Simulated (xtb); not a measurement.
**C2H7BGe+ (SMILES [BH2][GeH2][CH+][CH2]) at GFN1-xTB**

Aim: the vertical doublet–quartet gap of C2H7BGe+ at GFN1-xTB, from 2 runs. 

The calculation is run with xtb 6.7.1.

4 further runs of the same task are left out: 4 set aside as unsound or not needed.

### Step 1. The system as given

C2H7BGe+ has 11 atoms, charge +1, and is taken as a doublet. As SMILES, `[BH2][GeH2][CH+][CH2]`. The shape comes from GFN2-xTB, which is rough for such elements, and wasn't checked as a minimum. This is one conformer, not always the lowest.

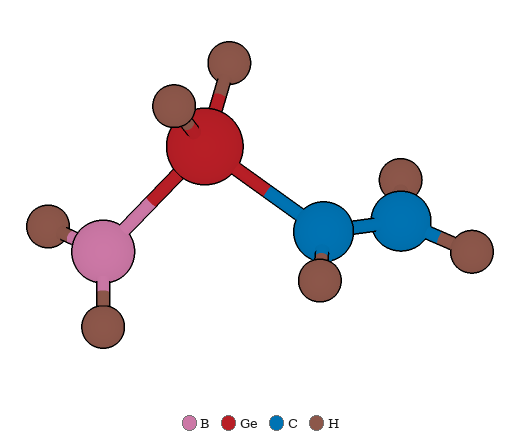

Viewed from a chosen angle; boron pink, germanium red, carbon blue, hydrogen brown.

### Step 2. Energy and forces at GFN1-xTB

start.xyz

```xyz
11
start
B     -1.54114000     1.48903000    -0.05716000
Ge     0.45449000     0.98328000     0.05412000
C      0.28181000    -0.96990000     0.45944000
C      0.72419000    -1.88688000    -0.37394000
H     -2.28734000     1.04813000     0.71413000
H     -1.79456000     2.25036000    -0.89748000
H      1.36473000     1.15506000    -1.12803000
H      1.03450000     1.70741000     1.24327000
H     -0.10987000    -1.17515000     1.44797000
H      0.98398000    -1.68833000    -1.40619000
H      0.88921000    -2.91299000    -0.05613000
```

Run with:

```sh
$ xtb start.xyz --json --chrg 1 -u 1 --gfn 1 --grad | tee out.txt
```

Log (excerpt; [...] marks lines left out):

```text
* xtb version 6.7.1
[...]
          :  # basis functions                  36          :
[...]
          :  # electrons                        21          :
[...]
          :  Hamiltonian                  GFN1-xTB          :
[...]
          :  net charge                          1          :
          :  unpaired electrons                  1          :
[...]
   *** convergence criteria satisfied after 13 iterations ***
[...]
         ::                     SUMMARY                     ::
         :::::::::::::::::::::::::::::::::::::::::::::::::::::
         :: total energy             -10.451825777571 Eh    ::
         :: gradient norm              0.029500266521 Eh/a0 ::
         :: HOMO-LUMO gap              1.773739281429 eV    ::
         ::.................................................::
         :: SCC energy               -10.609373293597 Eh    ::
         :: -> electrostatic           0.115903114217 Eh    ::
         :: repulsion energy           0.160915890122 Eh    ::
         :: dispersion energy         -0.003368374096 Eh    ::
         :: halogen bond corr.         0.000000000000 Eh    ::
         :: add. restraining           0.000000000000 Eh    ::
         :: total charge               1.000000000000 e     ::
         :::::::::::::::::::::::::::::::::::::::::::::::::::::
[...]
        11        1.0000           -0.6076576             -16.5352 (HOMO)
        12                         -0.5424739             -14.7615 (LUMO)
[...]
     #   Z sym  total        # sym  WBO       # sym  WBO       # sym  WBO
 ---------------------------------------------------------------------------
     1   5 B    2.863 --     5 H    0.898     6 H    0.886     2 Ge   0.808
                             3 C    0.117
     2  32 Ge   3.817 --     7 H    0.890     3 C    0.867     8 H    0.862
                             1 B    0.808     4 C    0.154
     3   6 C    3.919 --     4 C    1.898     9 H    0.926     2 Ge   0.867
                             1 B    0.117
     4   6 C    3.965 --     3 C    1.898    10 H    0.940    11 H    0.917
                             2 Ge   0.154
     5   1 H    0.999 --     1 B    0.898
     6   1 H    0.995 --     1 B    0.886
     7   1 H    0.996 --     2 Ge   0.890
     8   1 H    0.996 --     2 Ge   0.862
     9   1 H    0.991 --     3 C    0.926
[...]
          | TOTAL ENERGY              -10.451825777571 Eh   |
          | GRADIENT NORM               0.029500266521 Eh/α |
          | HOMO-LUMO GAP               1.773739281429 eV   |
           -------------------------------------------------
[...]
```

Standard error:

```text
normal termination of xtb
```

It took 0.043 s on 1 thread of Intel Xeon Platinum 8559C (Emerald Rapids), shared host.

### Step 3. The quartet, same level

.CHRG

```
1
```

.UHF

```
3
```

in.coord

```
$coord angs
    -1.5411400     1.4890300    -0.0571600  B
     0.4544900     0.9832800     0.0541200  Ge
     0.2818100    -0.9699000     0.4594400  C
     0.7241900    -1.8868800    -0.3739400  C
    -2.2873400     1.0481300     0.7141300  H
    -1.7945600     2.2503600    -0.8974800  H
     1.3647300     1.1550600    -1.1280300  H
     1.0345000     1.7074100     1.2432700  H
    -0.1098700    -1.1751500     1.4479700  H
     0.9839800    -1.6883300    -1.4061900  H
     0.8892100    -2.9129900    -0.0561300  H
$end
```

Run with:

```sh
$ xtb --gfn 1 --grad --json --parallel 1 -- in.coord > run.log 2> xtb.err
```

Log (excerpt; [...] marks lines left out):

```text
* xtb version 6.7.1
[...]
          :  # basis functions                  36          :
[...]
          :  # electrons                        21          :
[...]
          :  Hamiltonian                  GFN1-xTB          :
[...]
          :  net charge                          1          :
          :  unpaired electrons                  3          :
[...]
   *** convergence criteria satisfied after 17 iterations ***
[...]
         ::                     SUMMARY                     ::
         :::::::::::::::::::::::::::::::::::::::::::::::::::::
         :: total energy             -10.332031800993 Eh    ::
         :: gradient norm              0.041212518134 Eh/a0 ::
         :: HOMO-LUMO gap              0.807796007229 eV    ::
         ::.................................................::
         :: SCC energy               -10.489579317019 Eh    ::
         :: -> electrostatic           0.100695124662 Eh    ::
         :: repulsion energy           0.160915890122 Eh    ::
         :: dispersion energy         -0.003368374096 Eh    ::
         :: halogen bond corr.         0.000000000000 Eh    ::
         :: add. restraining           0.000000000000 Eh    ::
         :: total charge               1.000000000000 e     ::
         :::::::::::::::::::::::::::::::::::::::::::::::::::::
[...]
        12        1.0000           -0.4951393             -13.4734 (HOMO)
        13        0.0000           -0.4654533             -12.6656 (LUMO)
[...]
          | TOTAL ENERGY              -10.332031800993 Eh   |
          | GRADIENT NORM               0.041212518134 Eh/α |
          | HOMO-LUMO GAP               0.807796007229 eV   |
           -------------------------------------------------
[...]
```

Standard error:

```text
normal termination of xtb
```

Run time: 0.039 s. Hardware: 1 thread of Intel Xeon Platinum 8559C (Emerald Rapids), shared host.

### Step 4. Summary of results

Level: GFN1-xTB.

```
                                        quantity         value
                           doublet: total energy  -10.45183 Eh
            doublet: HOMO energy (partly filled)     -16.54 eV
                            doublet: LUMO energy     -14.76 eV
                      doublet: dispersion energy  -8.84 kJ/mol
               doublet: largest force on an atom    0.743 eV/Å
                           quartet: total energy  -10.33203 Eh
            quartet: HOMO energy (partly filled)     -13.47 eV
                            quartet: LUMO energy     -12.67 eV
                      quartet: dispersion energy  -8.84 kJ/mol
               quartet: largest force on an atom    1.110 eV/Å
vertical energy of the quartet above the doublet      3.260 eV
```

In words: The method runs without spin polarisation, so open shells lack the exchange term that lowers high spin: such gaps come out too high and can have the wrong sign. The largest force (doublet) is 0.74 eV/Å: the shape isn't a stationary point for this species at this level. At this shape the quartet lies 3.26 eV (315 kJ/mol) above the doublet. Mulliken charges (doublet) run from -0.04 on C3 to +0.33 on B1.
